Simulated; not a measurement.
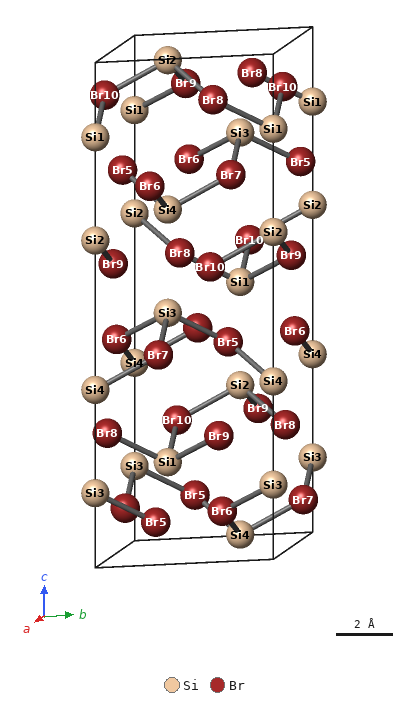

Fig. 1: The input geometry (ball-and-stick view of the cell 3 times as large as that of the calculation, set on its symmetry axes, seen slightly off an axis; atoms are numbered from 1 in the order of the input).

# Geometry relaxation of Si2Br3 (part 1 of 3)

The run: geometry relaxation of Si2Br3 (10 atoms in the cell). Method and program: DFT PBE, scalar-relativistic, plane waves, PAW, no spin polarisation.

The structure was made by swapping elements on the sites of another compound; it need not be a known phase. It belongs to a series of runs on one base structure; here: corundum type (R-3c, No. 167). Figures and captions count atoms from 1; the log counts them from 0 in places.

### Input file
```yaml
crystal:
  lattice:
    - [3.3720891845, 1.9468765984, 6.1377087045]
    - [-3.3720891845, 1.9468765984, 6.1377087045]
    - [0.0, -3.8937531969, 6.1377087045]
  atoms:
    - { symbol: Si, position: [0.85218, 0.85218, 0.85218] }
    - { symbol: Si, position: [0.64782, 0.64782, 0.64782] }
    - { symbol: Si, position: [0.14782, 0.14782, 0.14782] }
    - { symbol: Si, position: [0.35218, 0.35218, 0.35218] }
    - { symbol: Br, position: [0.05625, 0.44375, 0.75] }
    - { symbol: Br, position: [0.75, 0.05625, 0.44375] }
    - { symbol: Br, position: [0.44375, 0.75, 0.05625] }
    - { symbol: Br, position: [0.94375, 0.55625, 0.25] }
    - { symbol: Br, position: [0.25, 0.94375, 0.55625] }
    - { symbol: Br, position: [0.55625, 0.25, 0.94375] }
basis:
  ecutwfc: 420
kpoints:
  mp_grid: { grid: [3, 3, 3] }
hamiltonian:
  xc: pbe
scf:
  occupations: { method: gaussian, width: 0.1 }
  lower_state_search: "off"
output:
  forces: true
  stress: true
  eigenvalues: true
relax:
  adjacent_minimum: "off"
  f_tol: 0.04
  max_steps: 70
  cell: { stress_tol: 0.4 }
```

Hardware: 1 thread of Intel Xeon (Granite Rapids), 128 GiB of memory available, shared host.

Command:
```bash
dft run input.yaml --threads 1 --pin off --max-ram 2560MiB --backend cpu --events-out ev --progress --plain --runs-dir out
```

### The program's output
```
Engine: dft, x86_64-unknown-linux-gnu
Pseudopotentials: kind: paw
Pseudopotential: Si, paw, valence charge 4, recommended cutoff 420 eV (normal), Si.paw
Pseudopotential: Br, paw, valence charge 7, recommended cutoff 420 eV (normal), Br.paw
Functional definition: PBE
  parameter kappa = 0.804
  parameter beta = 0.06672455060314922
  exchange = pbe_x(kappa = kappa, mu = beta*pi^2/3)
  correlation = pbe_c(beta = beta)
Crystal: 10 atoms, lattice volume = 241.766 Å³
Basis set: ecut = 420 eV, 4695 PW (Γ), exchange–correlation on 100×100×100 points (8 copies of the dense FFT grid, shifted against one another)
Bands: 39, of which v1, the nominal top of the filled ones, is band 29 counted from 1 (28 counted from 0)
Symmetry: 12 space group operations
Space group: R-3c (ITA 167), of the structure as read, at distance tolerance 6.2e-5 Å
k-points: 6 of 27
Non-local potential: Si, projectors of the file, l = 0: 2, l = 1: 2, l = 2: 2
Non-local potential: Br, projectors of the file, l = 0: 2, l = 1: 2, l = 2: 2
PAW form: soft (Blöchl's): semilocal exchange-correlation on the pseudo side does not see the compensation charge
PAW one-centre angular grid: Si, 110 points (default); XC on 64 Gauss nodes
PAW one-centre angular grid: Br, 110 points (default); XC on 64 Gauss nodes
Initial density: superposition of atomic densities (neutral atoms: chi_scale 0, normalization atom), corrected by the library's trained network
Initial wavefunctions: pseudopotential atomic-orbital guess
Functional: x = pbe(κ = 0.804, μ = 0.2195149727645171), c = pbe(β = 0.06672455060314922)
SCF iter   1: F=—  HF=-19239.711388 eV  |F-HF|=—  |Δ(HF+E_count)|=         —  Δρ=1.92e-3  dr2=6.78e-3  ethr=1.77e-3  ⟨swp⟩=11.0  Hψ=1400  notcnv=0
preconditioner: auto → Kerker (q_TF=auto, 2.151 Å⁻¹)  [metal: Δε(μ)=0.028 eV  Ē_g=9.517 eV  σ=0.100 eV  W_gap=0.15  n_scr=46 (ndim 8)  ℏωp=18.2 eV  f_vac=0.007  D(μ)=9.00/eV (n_scr^D=64)]
SCF iter   2: F=—  HF=-19239.713812 eV  |F-HF|=—  |Δ(HF+E_count)|=   2.42e-3  Δρ=1.19e-3  dr2=2.86e-3  ethr=1.17e-5  ⟨swp⟩=2.0  Hψ=365  notcnv=0
SCF iter   3: F=—  HF=-19239.715512 eV  |F-HF|=—  |Δ(HF+E_count)|=   1.70e-3  Δρ=1.41e-4  dr2=8.80e-5  ethr=4.93e-6  ⟨swp⟩=2.0  Hψ=354  notcnv=0
SCF iter   4: F=—  HF=-19239.715480 eV  |F-HF|=—  |Δ(HF+E_count)|=   3.15e-5  Δρ=5.76e-5  dr2=2.24e-5  ethr=1.52e-7  ⟨swp⟩=2.0  Hψ=343  notcnv=0
SCF iter   5: F=—  HF=-19239.715502 eV  |F-HF|=—  |Δ(HF+E_count)|=   2.21e-5  Δρ=2.19e-5  dr2=3.08e-6  ethr=3.85e-8  ⟨swp⟩=2.0  Hψ=349  notcnv=0
SCF iter   6: F=—  HF=-19239.715506 eV  |F-HF|=—  |Δ(HF+E_count)|=   3.71e-6  Δρ=5.67e-6  dr2=1.24e-7  ethr=5.31e-9  ⟨swp⟩=2.0  Hψ=400  notcnv=0
SCF iter   7: F=-19239.715506 eV  HF=-19239.715506 eV  |F-HF|=6.97e-9  |Δ(HF+E_count)|=   1.68e-7  Δρ=1.39e-6  dr2=6.28e-9  ethr=1.72e-10  ⟨swp⟩=10.8  Hψ=1163  notcnv=0
SCF 1 converged in 7 iterations: F = -19239.715506 eV  dr2 = 6.28e-9
  greatest PAW one-centre occupation: 0.925 electrons in one spin orbital (limit 2), on the Br atom at site 9 (counted from 0), in its partial waves of l = 0
relax step   1: F+E_penalty+E_count = -19239.71550619 eV  Δ(F+E_penalty+E_count) = +0.000e0 eV  max|allowed force component| = 3.547e-1 eV/Å  Δτ_max = 0.0000 Å  P = +8.712 GPa  Ω = 241.766 Å³  (7 SCF iters, dr2 threshold 1.00e-7 eV, accepted)
Crystal: 10 atoms, lattice volume = 275.923 Å³
Basis set: ecut = 420 eV, 5427 PW (Γ), exchange–correlation on 100×100×100 points (8 copies of the dense FFT grid, shifted against one another)
Initial density: handed on by an earlier stage of this run
Initial wavefunctions: those handed on with the density
iter 1 solved again at ethr=4.57e-4 eV; its pass at ethr=3.10e-3 eV (dr2=2.65e-1 eV) is discarded
SCF iter   1: F=—  HF=-19241.056030 eV  |F-HF|=—  |Δ(HF+E_count)|=         —  Δρ=6.39e-3  dr2=2.71e-1  ethr=4.57e-4  ⟨swp⟩=1.7  Hψ=1299  notcnv=0
preconditioner: auto → LDOS  [insulator: Δε(μ)=0.146 eV  Ē_g=8.974 eV  σ=0.100 eV  W_gap=0.58  n_scr=52 (ndim 8)  ℏωp=17.0 eV  f_vac=0.019  D(μ)=7.92/eV (n_scr^D=58)  ε∞_Penn≈4.6  β→1.0]
SCF iter   2: F=—  HF=-19240.969215 eV  |F-HF|=—  |Δ(HF+E_count)|=   8.68e-2  Δρ=2.68e-3  dr2=4.00e-2  ethr=4.57e-4  ⟨swp⟩=2.2  Hψ=411  notcnv=0
SCF iter   3: F=—  HF=-19240.967413 eV  |F-HF|=—  |Δ(HF+E_count)|=   1.80e-3  Δρ=1.64e-3  dr2=1.46e-2  ethr=6.90e-5  ⟨swp⟩=2.2  Hψ=373  notcnv=0
SCF iter   4: F=—  HF=-19240.964048 eV  |F-HF|=—  |Δ(HF+E_count)|=   3.37e-3  Δρ=3.90e-4  dr2=5.57e-4  ethr=2.51e-5  ⟨swp⟩=2.0  Hψ=369  notcnv=0
SCF iter   5: F=—  HF=-19240.964193 eV  |F-HF|=—  |Δ(HF+E_count)|=   1.45e-4  Δρ=6.07e-5  dr2=1.14e-5  ethr=9.60e-7  ⟨swp⟩=2.0  Hψ=375  notcnv=0
SCF iter   6: F=-19240.964209 eV  HF=-19240.964209 eV  |F-HF|=1.50e-7  |Δ(HF+E_count)|=   1.53e-5  Δρ=1.51e-5  dr2=7.09e-7  ethr=1.72e-9  ⟨swp⟩=9.2  Hψ=1299  notcnv=0
SCF 2 converged in 6 iterations: F = -19240.964209 eV  dr2 = 7.09e-7
  greatest PAW one-centre occupation: 0.924 electrons in one spin orbital (limit 2), on the Br atom at site 8 (counted from 0), in its partial waves of l = 0
relax step   2: F+E_penalty+E_count = -19240.96420866 eV  Δ(F+E_penalty+E_count) = -1.249e0 eV  max|allowed force component| = 2.404e-1 eV/Å  Δτ_max = 0.0879 Å  P = +1.591 GPa  Ω = 275.923 Å³  energy of the carried Pulay correction = -2.813e-3 eV  (6 SCF iters, dr2 threshold 1.00e-6 eV, accepted)
Crystal: 10 atoms, lattice volume = 283.675 Å³
Basis set: ecut = 420 eV, 5525 PW (Γ), exchange–correlation on 100×100×100 points (8 copies of the dense FFT grid, shifted against one another)
iter 1 solved again at ethr=2.88e-4 eV; its pass at ethr=3.10e-3 eV (dr2=1.67e-1 eV) is discarded
SCF iter   1: F=—  HF=-19241.299556 eV  |F-HF|=—  |Δ(HF+E_count)|=         —  Δρ=6.19e-3  dr2=1.59e-1  ethr=2.88e-4  ⟨swp⟩=1.8  Hψ=1387  notcnv=0
preconditioner: auto → LDOS  [insulator: Δε(μ)=0.253 eV  Ē_g=8.648 eV  σ=0.100 eV  W_gap=0.55  n_scr=52 (ndim 8)  ℏωp=16.8 eV  f_vac=0.014  D(μ)=7.03/eV (n_scr^D=52)  ε∞_Penn≈4.8  β→1.0]
SCF iter   2: F=—  HF=-19241.267854 eV  |F-HF|=—  |Δ(HF+E_count)|=   3.17e-2  Δρ=3.11e-3  dr2=5.34e-2  ethr=2.74e-4  ⟨swp⟩=3.0  Hψ=467  notcnv=0
SCF iter   3: F=—  HF=-19241.257055 eV  |F-HF|=—  |Δ(HF+E_count)|=   1.08e-2  Δρ=8.77e-4  dr2=3.56e-3  ethr=9.20e-5  ⟨swp⟩=2.0  Hψ=359  notcnv=0
SCF iter   4: F=—  HF=-19241.256753 eV  |F-HF|=—  |Δ(HF+E_count)|=   3.02e-4  Δρ=2.57e-4  dr2=2.80e-4  ethr=6.14e-6  ⟨swp⟩=2.0  Hψ=380  notcnv=0
SCF iter   5: F=—  HF=-19241.256713 eV  |F-HF|=—  |Δ(HF+E_count)|=   4.05e-5  Δρ=6.21e-5  dr2=1.52e-5  ethr=4.84e-7  ⟨swp⟩=2.0  Hψ=362  notcnv=0
SCF iter   6: F=-19241.256716 eV  HF=-19241.256716 eV  |F-HF|=5.62e-7  |Δ(HF+E_count)|=   2.70e-6  Δρ=1.45e-5  dr2=6.81e-7  ethr=1.72e-9  ⟨swp⟩=6.7  Hψ=1357  notcnv=0
SCF 3 converged in 6 iterations: F = -19241.256716 eV  dr2 = 6.81e-7
  greatest PAW one-centre occupation: 0.923 electrons in one spin orbital (limit 2), on the Br atom at site 9 (counted from 0), in its partial waves of l = 0
relax step   3: F+E_penalty+E_count = -19241.25671629 eV  Δ(F+E_penalty+E_count) = -2.925e-1 eV  max|allowed force component| = 1.355e-1 eV/Å  Δτ_max = 0.1949 Å  P = -0.685 GPa  Ω = 283.675 Å³  energy of the carried Pulay correction = -3.401e-3 eV  (6 SCF iters, dr2 threshold 1.00e-6 eV, accepted)
Crystal: 10 atoms, lattice volume = 278.947 Å³
Basis set: ecut = 420 eV, 5451 PW (Γ), exchange–correlation on 100×100×100 points (8 copies of the dense FFT grid, shifted against one another)
iter 1 solved again at ethr=2.80e-5 eV; its pass at ethr=3.10e-3 eV (dr2=1.62e-2 eV) is discarded
SCF iter   1: F=—  HF=-19241.306961 eV  |F-HF|=—  |Δ(HF+E_count)|=         —  Δρ=2.04e-3  dr2=1.62e-2  ethr=2.80e-5  ⟨swp⟩=2.0  Hψ=1334  notcnv=0
preconditioner: auto → Resta (q_TF=auto, 2.100 Å⁻¹)  ε∞=4.8  [insulator: Δε(μ)=0.257 eV  Ē_g=8.633 eV  σ=0.100 eV  W_gap=0.56  n_scr=52 (ndim 8)  ℏωp=16.9 eV  f_vac=0.010  D(μ)=6.96/eV (n_scr^D=52)  ε∞_Penn≈4.8]
SCF iter   2: F=—  HF=-19241.303675 eV  |F-HF|=—  |Δ(HF+E_count)|=   3.29e-3  Δρ=1.02e-3  dr2=3.73e-3  ethr=2.79e-5  ⟨swp⟩=1.2  Hψ=235  notcnv=0
SCF iter   3: F=—  HF=-19241.303076 eV  |F-HF|=—  |Δ(HF+E_count)|=   6.00e-4  Δρ=1.46e-4  dr2=7.55e-5  ethr=6.43e-6  ⟨swp⟩=2.2  Hψ=361  notcnv=0
SCF iter   4: F=—  HF=-19241.303011 eV  |F-HF|=—  |Δ(HF+E_count)|=   6.44e-5  Δρ=4.82e-5  dr2=1.32e-5  ethr=1.30e-7  ⟨swp⟩=2.0  Hψ=397  notcnv=0
SCF iter   5: F=-19241.303009 eV  HF=-19241.303009 eV  |F-HF|=9.85e-8  |Δ(HF+E_count)|=   2.47e-6  Δρ=8.31e-6  dr2=3.56e-7  ethr=1.72e-9  ⟨swp⟩=6.2  Hψ=1278  notcnv=0
SCF 4 converged in 5 iterations: F = -19241.303009 eV  dr2 = 3.56e-7
relax step   4: F+E_penalty+E_count = -19241.30300886 eV  Δ(F+E_penalty+E_count) = -4.629e-2 eV  max|allowed force component| = 1.243e-1 eV/Å  Δτ_max = 0.0538 Å  P = -0.443 GPa  Ω = 278.947 Å³  energy of the carried Pulay correction = -3.045e-3 eV  (5 SCF iters, dr2 threshold 1.00e-6 eV, accepted)
Crystal: 10 atoms, lattice volume = 274.808 Å³
Basis set: ecut = 420 eV, 5415 PW (Γ), exchange–correlation on 100×100×100 points (8 copies of the dense FFT grid, shifted against one another)
iter 1 solved again at ethr=7.08e-5 eV; its pass at ethr=3.10e-3 eV (dr2=4.11e-2 eV) is discarded
SCF iter   1: F=—  HF=-19241.409217 eV  |F-HF|=—  |Δ(HF+E_count)|=         —  Δρ=3.28e-3  dr2=4.12e-2  ethr=7.08e-5  ⟨swp⟩=2.0  Hψ=1380  notcnv=0
preconditioner: auto → Resta (q_TF=auto, 2.105 Å⁻¹)  ε∞=4.9  [insulator: Δε(μ)=0.198 eV  Ē_g=8.626 eV  σ=0.100 eV  W_gap=0.84  n_scr=52 (ndim 8)  ℏωp=17.1 eV  f_vac=0.007  D(μ)=2.26/eV (n_scr^D=14)  ε∞_Penn≈4.9]
SCF iter   2: F=—  HF=-19241.400857 eV  |F-HF|=—  |Δ(HF+E_count)|=   8.36e-3  Δρ=1.78e-3  dr2=1.18e-2  ethr=7.08e-5  ⟨swp⟩=1.0  Hψ=234  notcnv=0
SCF iter   3: F=—  HF=-19241.398396 eV  |F-HF|=—  |Δ(HF+E_count)|=   2.46e-3  Δρ=2.36e-4  dr2=1.93e-4  ethr=2.04e-5  ⟨swp⟩=2.0  Hψ=372  notcnv=0
SCF iter   4: F=—  HF=-19241.398297 eV  |F-HF|=—  |Δ(HF+E_count)|=   9.87e-5  Δρ=7.60e-5  dr2=3.19e-5  ethr=3.33e-7  ⟨swp⟩=2.0  Hψ=392  notcnv=0
iter 5 did not close the SCF: its close was put off for the readings that it lacked (scf_convergence_deferred on its scf_iter line)
SCF iter   5: F=-19241.398290 eV  HF=-19241.398289 eV  |F-HF|=2.52e-7  |Δ(HF+E_count)|=   7.72e-6  Δρ=9.80e-6  dr2=4.22e-7  ethr=5.50e-8  ⟨swp⟩=2.0  Hψ=371  notcnv=0
SCF iter   6: F=-19241.398290 eV  HF=-19241.398290 eV  |F-HF|=2.52e-8  |Δ(HF+E_count)|=   3.15e-7  Δρ=2.55e-6  dr2=3.27e-8  ethr=7.28e-10  ⟨swp⟩=4.8  Hψ=1153  notcnv=0
SCF 5 converged in 6 iterations: F = -19241.398290 eV  dr2 = 3.27e-8
  greatest PAW one-centre occupation: 0.923 electrons in one spin orbital (limit 2), on the Br atom at site 8 (counted from 0), in its partial waves of l = 0
relax step   5: F+E_penalty+E_count = -19241.39828982 eV  Δ(F+E_penalty+E_count) = -9.528e-2 eV  max|allowed force component| = 1.001e-1 eV/Å  Δτ_max = 0.0699 Å  P = -0.449 GPa  Ω = 274.808 Å³  energy of the carried Pulay correction = -2.727e-3 eV  (6 SCF iters, dr2 threshold 1.00e-6 eV, accepted)
Crystal: 10 atoms, lattice volume = 266.896 Å³
Basis set: ecut = 420 eV, 5217 PW (Γ), exchange–correlation on 100×100×100 points (8 copies of the dense FFT grid, shifted against one another)
iter 1 solved again at ethr=8.76e-5 eV; its pass at ethr=3.10e-3 eV (dr2=5.08e-2 eV) is discarded
SCF iter   1: F=—  HF=-19241.589099 eV  |F-HF|=—  |Δ(HF+E_count)|=         —  Δρ=4.24e-3  dr2=5.18e-2  ethr=8.76e-5  ⟨swp⟩=1.3  Hψ=1420  notcnv=0
preconditioner: auto → Resta (q_TF=auto, 2.115 Å⁻¹)  ε∞=5.0  [insulator: Δε(μ)=0.217 eV  Ē_g=8.676 eV  σ=0.100 eV  W_gap=0.86  n_scr=52 (ndim 8)  ℏωp=17.3 eV  f_vac=0.004  D(μ)=1.48/eV (n_scr^D=0)  ε∞_Penn≈5.0]
SCF iter   2: F=—  HF=-19241.580863 eV  |F-HF|=—  |Δ(HF+E_count)|=   8.24e-3  Δρ=2.35e-3  dr2=1.53e-2  ethr=8.76e-5  ⟨swp⟩=1.0  Hψ=234  notcnv=0
SCF iter   3: F=—  HF=-19241.578478 eV  |F-HF|=—  |Δ(HF+E_count)|=   2.39e-3  Δρ=2.54e-4  dr2=1.76e-4  ethr=2.63e-5  ⟨swp⟩=2.7  Hψ=372  notcnv=0
SCF iter   4: F=—  HF=-19241.578412 eV  |F-HF|=—  |Δ(HF+E_count)|=   6.63e-5  Δρ=5.16e-5  dr2=1.33e-5  ethr=3.04e-7  ⟨swp⟩=2.0  Hψ=383  notcnv=0
iter 5 did not close the SCF: its close was put off for the readings that it lacked (scf_convergence_deferred on its scf_iter line)
SCF iter   5: F=-19241.578413 eV  HF=-19241.578413 eV  |F-HF|=6.32e-7  |Δ(HF+E_count)|=   7.92e-7  Δρ=1.09e-5  dr2=4.40e-7  ethr=2.29e-8  ⟨swp⟩=2.0  Hψ=361  notcnv=0
SCF iter   6: F=-19241.578413 eV  HF=-19241.578413 eV  |F-HF|=4.30e-8  |Δ(HF+E_count)|=   7.43e-7  Δρ=2.31e-6  dr2=2.48e-8  ethr=7.58e-10  ⟨swp⟩=5.0  Hψ=1110  notcnv=0
SCF 6 converged in 6 iterations: F = -19241.578413 eV  dr2 = 2.48e-8
relax step   6: F+E_penalty+E_count = -19241.57841334 eV  Δ(F+E_penalty+E_count) = -1.801e-1 eV  max|allowed force component| = 1.344e-1 eV/Å  Δτ_max = 0.0924 Å  P = -0.105 GPa  Ω = 266.896 Å³  energy of the carried Pulay correction = -2.107e-3 eV  (6 SCF iters, dr2 threshold 1.00e-6 eV, accepted)
Crystal: 10 atoms, lattice volume = 260.510 Å³
Basis set: ecut = 420 eV, 5035 PW (Γ), exchange–correlation on 100×100×100 points (8 copies of the dense FFT grid, shifted against one another)
iter 1 solved again at ethr=9.20e-5 eV; its pass at ethr=3.10e-3 eV (dr2=5.33e-2 eV) is discarded
SCF iter   1: F=—  HF=-19241.660873 eV  |F-HF|=—  |Δ(HF+E_count)|=         —  Δρ=4.51e-3  dr2=5.40e-2  ethr=9.20e-5  ⟨swp⟩=1.2  Hψ=1430  notcnv=0
preconditioner: auto → Resta (q_TF=auto, 2.124 Å⁻¹)  ε∞=5.1  [insulator: Δε(μ)=0.151 eV  Ē_g=8.705 eV  σ=0.100 eV  W_gap=0.51  n_scr=50 (ndim 8)  ℏωp=17.5 eV  f_vac=0.002  D(μ)=4.50/eV (n_scr^D=26)  ε∞_Penn≈5.1]
SCF iter   2: F=—  HF=-19241.652469 eV  |F-HF|=—  |Δ(HF+E_count)|=   8.40e-3  Δρ=2.54e-3  dr2=1.68e-2  ethr=9.20e-5  ⟨swp⟩=1.0  Hψ=234  notcnv=0
preconditioner: auto → Kerker (q_TF=auto, 2.124 Å⁻¹)  [metal: Δε(μ)=0.066 eV  Ē_g=8.721 eV  σ=0.100 eV  W_gap=0.33  n_scr=50 (ndim 8)  ℏωp=17.5 eV  f_vac=0.003  D(μ)=4.42/eV (n_scr^D=20)]
SCF iter   3: F=—  HF=-19241.649288 eV  |F-HF|=—  |Δ(HF+E_count)|=   3.18e-3  Δρ=2.31e-4  dr2=1.73e-4  ethr=2.90e-5  ⟨swp⟩=2.0  Hψ=371  notcnv=0
SCF iter   4: F=—  HF=-19241.649212 eV  |F-HF|=—  |Δ(HF+E_count)|=   7.53e-5  Δρ=7.20e-5  dr2=1.98e-5  ethr=2.98e-7  ⟨swp⟩=2.3  Hψ=374  notcnv=0
SCF iter   5: F=—  HF=-19241.649213 eV  |F-HF|=—  |Δ(HF+E_count)|=   3.70e-7  Δρ=1.75e-5  dr2=1.51e-6  ethr=3.42e-8  ⟨swp⟩=2.2  Hψ=377  notcnv=0
SCF iter   6: F=-19241.649214 eV  HF=-19241.649214 eV  |F-HF|=6.24e-8  |Δ(HF+E_count)|=   1.80e-6  Δρ=3.25e-6  dr2=3.92e-8  ethr=1.72e-9  ⟨swp⟩=7.3  Hψ=1097  notcnv=0
SCF 7 converged in 6 iterations: F = -19241.649214 eV  dr2 = 3.92e-8
relax step   7: F+E_penalty+E_count = -19241.64921444 eV  Δ(F+E_penalty+E_count) = -7.080e-2 eV  max|allowed force component| = 1.269e-1 eV/Å  Δτ_max = 0.0535 Å  P = +0.466 GPa  Ω = 260.510 Å³  energy of the carried Pulay correction = -1.591e-3 eV  (6 SCF iters, dr2 threshold 1.00e-6 eV, accepted)
Crystal: 10 atoms, lattice volume = 262.835 Å³
Basis set: ecut = 420 eV, 5083 PW (Γ), exchange–correlation on 100×100×100 points (8 copies of the dense FFT grid, shifted against one another)
iter 1 solved again at ethr=1.39e-5 eV; its pass at ethr=3.10e-3 eV (dr2=8.06e-3 eV) is discarded
```

The PBE cell relaxation behind this (10 atoms in its input) needed 32 s (wall time) on one thread of Intel Xeon 6975P-C (Granite Rapids). The machine was shared with other jobs. The program was a development build.
